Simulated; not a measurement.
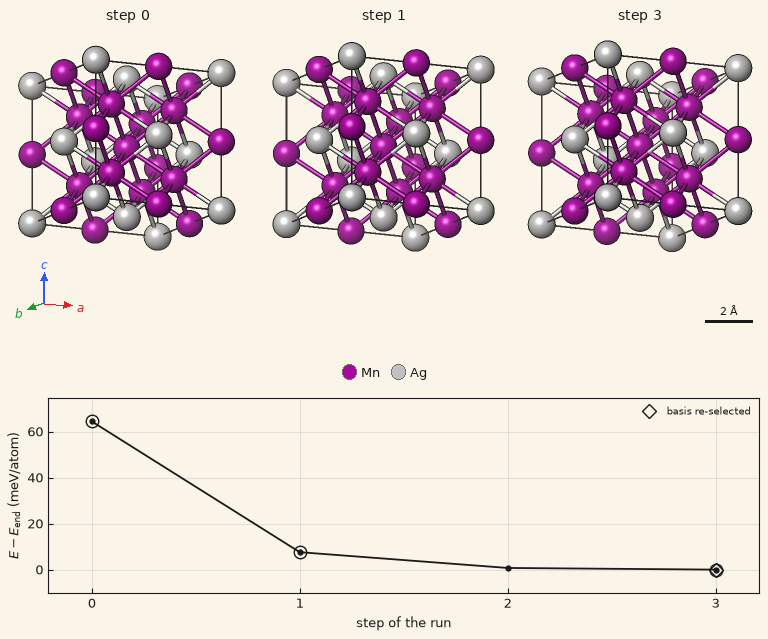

Frames of a relaxation of solid Mn$_{3}$Ag (built on the BiF3 (D0_3) type) (coarse preliminary run), marked on the history of the run. Style: ball-and-stick. Shown: the conventional cell (4 times the calculation's cell), from a free direction. Lengths and directions refer to the drawn axes.

All numbers below come from DFT PBE, scalar-relativistic, plane waves, PAW.

The input:
```yaml
crystal:
  lattice:
    - [0.0, 2.9935741311, 2.9935741311]
    - [2.9935741311, 0.0, 2.9935741311]
    - [2.9935741311, 2.9935741311, 0.0]
  atoms:
    - { symbol: Mn, position: [0.25, 0.25, 0.25], spin: 3.53 }
    - { symbol: Mn, position: [0.75, 0.75, 0.75], spin: 3.53 }
    - { symbol: Mn, position: [0.5, 0.5, 0.5], spin: -3.11 }
    - { symbol: Ag, position: [0.0, 0.0, 0.0] }
basis:
  ecutwfc: 420
kpoints:
  mp_grid: { grid: [6, 6, 6] }
hamiltonian:
  xc: pbe
scf:
  occupations: { method: gaussian, width: 0.1 }
output:
  forces: true
  stress: true
  eigenvalues: true
  populations: true
magnetization:
  spin_polarized: true
relax:
  adjacent_minimum: "off"
  f_tol: 0.05
  max_steps: 80
  cell: { stress_tol: 0.5 }
```

Run as
```bash
dft run input.yaml --threads 1 --pin off --max-ram 2560MiB --backend cpu --events-out ev --progress --plain --runs-dir out
```

Describe the path.

Answer. The energy falls by 64.4 meV per atom in 2 accepted moves (3 points after the start). All forces vanish by symmetry, so only the cell relaxes. Pressure: 13.15 GPa at the start and 0.47 GPa at the end. The SCF was repeated once at an unchanged geometry on a basis and grid sized afresh for the cell, which shifted the energy by 0.7 meV per atom at most. The atoms keep their places relative to the cell (all moves are under 0.005 Å). Cell: a = b = c 5.987 → 6.221 Å (+3.9 %). Volume +12.2 %. Near-neighbour distances that change, for instance: Mn1–Ag4 2.593 → 2.694 Å, Mn1–Mn3 2.593 → 2.694 Å. The space group stays Fm-3m (No. 225). The run may lie on a higher electronic state than the lowest, so the end point isn't shown to be the ground-state structure. From step 0 to 1: volume +8.2 %, energy −56.8 meV per atom. From step 1 to 3: volume +3.6 %, energy −7.6 meV per atom.

The PBE cell relaxation behind this (4 atoms in its input) took 23 s on one thread of Arm Neoverse V2, with a peak memory of 0.4 GiB. The host was shared, so the time is rough. The program was a development build.
